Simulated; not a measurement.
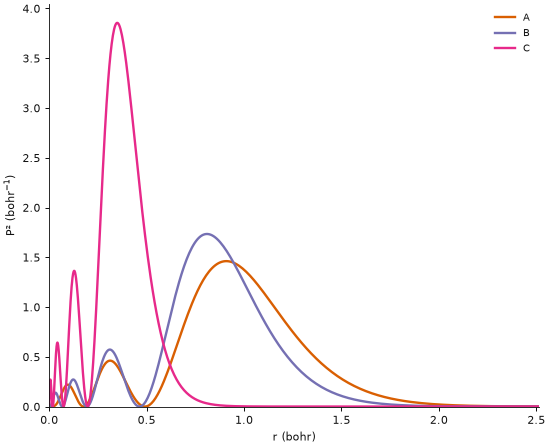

Po¹⁵⁺ (Z = 84, 69 electrons); electrons: [Xe] 4f14 5d1. The calculation used the in-house radial solver at this level: scalar-relativistic Kohn-Sham, PBE, spin-unpolarised, spherical densities, point nucleus.

The plot shows the radial probability densities P² of 4s, 5p and 5d.

Question: Which curve belongs to which orbital?

Answer: A is 5d; B is 5p; C is 4s. 4s: outer maximum at 0.349 bohr, ⟨r⟩ = 0.369 bohr, 3 nodes, eigenvalue −1244 eV; 5p: outer maximum at 0.810 bohr, ⟨r⟩ = 0.852 bohr, 3 nodes, eigenvalue −375.9 eV; 5d: outer maximum at 0.909 bohr, ⟨r⟩ = 0.967 bohr, 2 nodes, eigenvalue −290.2 eV.

Cost: the run behind this took 0.15 s (wall time) on one thread (processor not recorded).
